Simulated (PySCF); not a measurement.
**C3H7NO2Si2: density, localisation and related maps**

Input file:

```
{"job": {"kind": "uv", "xc": "wB97X-D", "basis": "def2-SVPD", "nstates": 8, "ntriplets": 3}, "charge": 0, "multiplicity": 1}
O     -3.593756     1.273881    -0.848712
C     -2.773807     0.473252    -1.214161
C     -1.608938     0.043699    -0.420760
N     -0.808638    -0.880466    -0.819258
Si     0.160658    -0.810437     0.689203
O      1.680206    -0.319901     0.532830
Si     3.130689    -0.126469    -0.190337
C     -1.171429     0.555811     0.916704
H     -2.830799    -0.022987    -2.200892
H      0.116178    -2.010480     1.497672
H      3.600611    -1.455210    -0.570565
H      3.931857     0.486272     0.865607
H      2.946906     0.749336    -1.344500
H     -1.930617     0.456621     1.688087
H     -0.853536     1.595068     0.880205
```

Run with:

```sh
OMP_NUM_THREADS=1 python probes_run.py task.json out
```

Geometry: GFN2-xTB.

Computed with PySCF 2.14.0, wB97X-D/def2-SVPD, SCF density, gas phase.

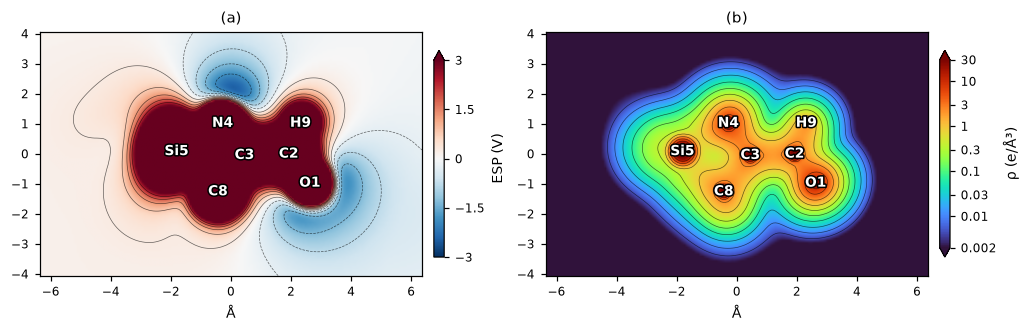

Figure 1. (a) electrostatic potential; (b) total electron density on the plane of atoms N4, C3 and C8.

**Read the bonding off the picture.**

- Atoms in the plane: O, C, N, Si and H.
- C–O (1.20 Å): ρ at the midpoint is about 3.4 e/Å³.
- C–N (1.29 Å): ρ is about 2.8 e/Å³ halfway.
- C–C (1.47 Å): the density is about 1.9 e/Å³ at the midpoint.
- Si–N (1.79 Å): the density is about 1 e/Å³ at the midpoint.
- C–Si (1.92 Å): ρ at the midpoint is about 0.89 e/Å³.
- In this plane, outside the dense part of the molecule, the potential is most negative (−2.4 V) near N4.

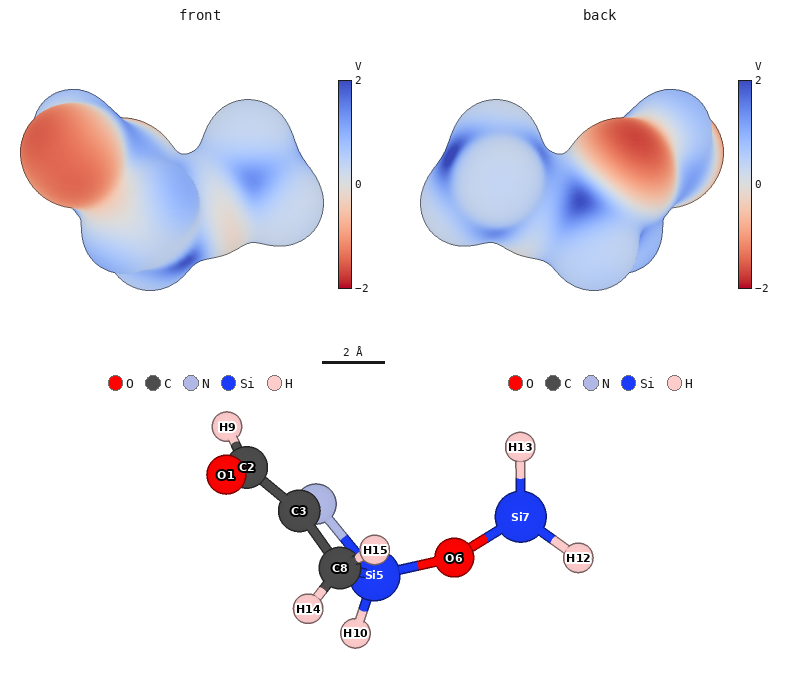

Figure 2. The molecular electrostatic potential painted on the density surface at 0.002 e/bohr³, seen from the front and from behind; the colour scale runs from red (negative) to blue (positive). The bare structure is drawn below in the same view.

**Where is the surface potential most negative and most positive?**

The most negative region (about −1.6 V) lies over N4, the most positive (about +1.9 V) over Si5 and Si7. N4 is a likely acceptor of a hydrogen bond.

The TDDFT wB97X-D/def2-SVPD run behind this (15 atoms in its input) took 1.9 min of wall time on one thread of Arm Neoverse N1, with a peak memory of 0.98 GiB. The host was shared, so the time is rough.
